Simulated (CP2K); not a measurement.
# 4-methylpyridine: bond lengths and angles

4-methylpyridine (C₆H₇N), its geometry optimised with PBE in CP2K. Hydrogen atoms carry no label.

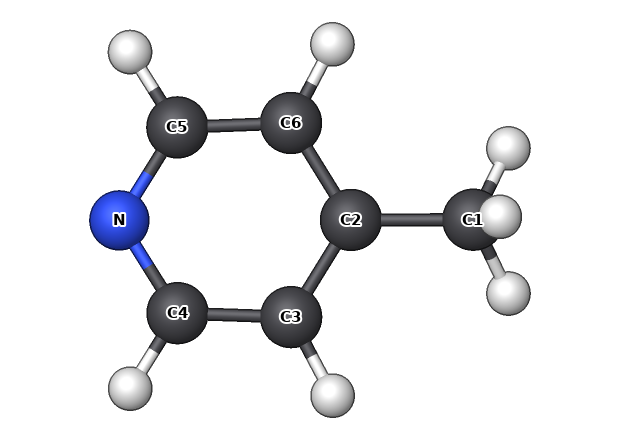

All atoms other than hydrogen lie in one plane, to within 0.01 Å. Among the bonds without hydrogen the shortest is an N–C bond with 1.346 Å, the longest a C–C bond with 1.504 Å.

| bond | length (Å) |
| --- | --- |
| C1–C2 | 1.504 |
| C2–C3 | 1.401 |
| C2–C6 | 1.401 |
| C3–C4 | 1.397 |
| C4–N | 1.346 |
| N–C5 | 1.346 |
| C5–C6 | 1.397 |

| angle | degrees |
| --- | --- |
| C1–C2–C3 | 121.7 |
| C1–C2–C6 | 121.7 |
| C3–C2–C6 | 116.6 |
| C2–C3–C4 | 119.6 |
| C3–C4–N | 124.1 |
| C4–N–C5 | 116.0 |
| N–C5–C6 | 124.1 |
| C2–C6–C5 | 119.6 |

The run (CP2K, relaxation, PBE, C6H7N, 14 atoms, basis TZV2P-MOLOPT) took 3.2 min on 2 threads of Arm Neoverse V1, shared host.
